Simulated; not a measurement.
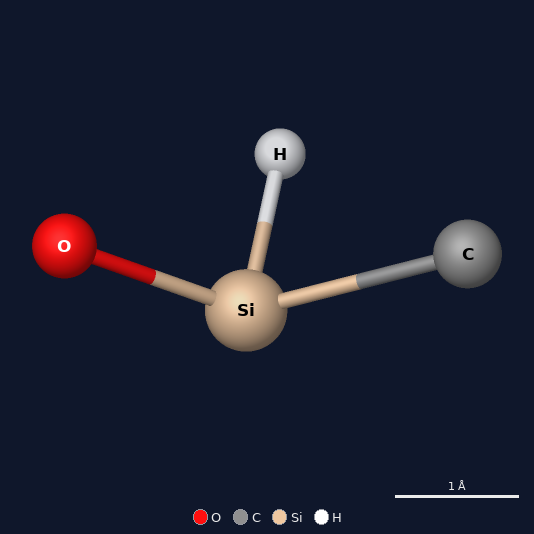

The picture shows the input geometry.

The calculation was set up as follows.

```yaml
crystal:
  periodic: [false, false, false]
  atoms:
    - {symbol: O, position_ang: [2.424769, 0.440115, -1.192672]}
    - {symbol: C, position_ang: [-0.220623, 0.063684, 0.747546]}
    - {symbol: Si, position_ang: [0.691154, 0.727309, -0.980542]}
    - {symbol: H, position_ang: [0.203388, -0.611811, -1.501566]}
basis:
  gaussian: {orbitals: def2-SVP}
total_charge: 1
hamiltonian: {xc: pbe, dispersion: d4}
relax: {f_tol: 0.03, max_steps: 250}
```

Command:

```sh
dft run in.yaml --threads 2 --pin off --events-out ev --progress --plain --max-ram 4352MiB
```

What the program printed (its end):

```
mean field -10951.20975756 eV, -402.4495355938 hartree, gradient 2.4e-5 eV, S^2 0.000000; 3 other end points of the search recorded, 0 dependent functions left out
the calculation of the forces begins
reference -10951.20978161 eV, -402.4495364774 hartree; 14, 14 occupied and 37, 37 virtual orbitals, 555 factors
Total energy: -10951.26167962 eV, -402.4514436942 hartree
Atom 0 at     2.732585     1.159697    -1.056193 Å, force     0.015750     0.015617    -0.012784 eV/Å
Atom 1 at    -0.044119    -0.361999    -0.097904 Å, force    -0.024028    -0.008593    -0.021622 eV/Å
Atom 2 at     1.333795     0.501296    -1.042771 Å, force     0.016752    -0.003732     0.017804 eV/Å
Atom 3 at    -0.923574    -0.679697    -0.730365 Å, force    -0.008473    -0.003293     0.016601 eV/Å
Dipole moment:    -0.997035    -0.441888    -0.152252 e Å
```

Run time: the calculation behind this (4 atoms in its input) took 12 s of wall time on 2 threads of Arm Neoverse V1. The host was shared with other jobs. The program was a development build.
